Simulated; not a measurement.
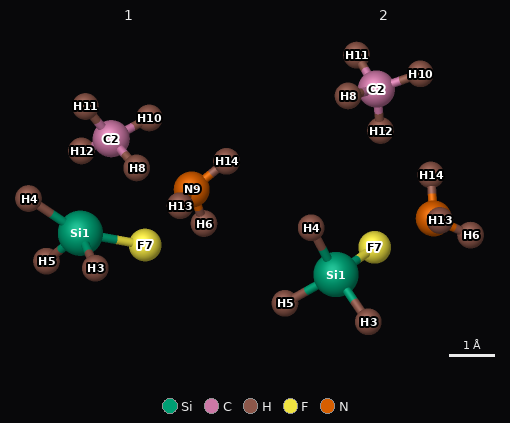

Two geometries of CH$_{10}$FNSi (started from a transition state, displaced along its imaginary mode), drawn at one scale. One is the start of a relaxation, the other its converged end. A ball-and-stick model, seen at a tilt.

Computed with RKS PBE0-D4/def2-TZVP. (force threshold 0.005 eV/Å; at most 200 steps)

**Which geometry has the lower energy?**

Structure 2 is the relaxed one. The energy falls by 2.136 eV in 69 accepted moves (83 points after the start). Largest force component: 2.3 eV/Å at the start, 0.0036 eV/Å at the end. The line search rejected the trial steps at points 20, 21, 26, 31, 32, 37, 40, 41 and more of the run, counted from 0. H8 moves most after the best rigid fit: 1.89 Å. By element the largest moves are H 1.89 Å, C 1.16 Å, Si 0.97 Å, N 0.71 Å, F 0.60 Å. Among the contacts that change: Si1–C2 2.237 → 4.310 Å, Si1–H8 2.017 → 4.030 Å, Si1–H12 2.106 → 3.583 Å, Si1–N9 3.058 → 2.785 Å. Bond angles that change, for instance: H4–Si1–F7 158.5° → 112.3°, H8–C2–H12 130.1° → 109.5°, H3–Si1–H4 96.6° → 113.7°.

Timing: the PBE0-D4/def2-TZVP run behind this (14 atoms in its input) needed 2 min (wall time) on 8 threads of Intel Xeon Platinum 8375C. The command was `dft run in.yaml --threads 8 --pin off --events-out ev --progress --plain --max-ram 19148MiB`. The host was shared, so the time is rough. The program was a development build.
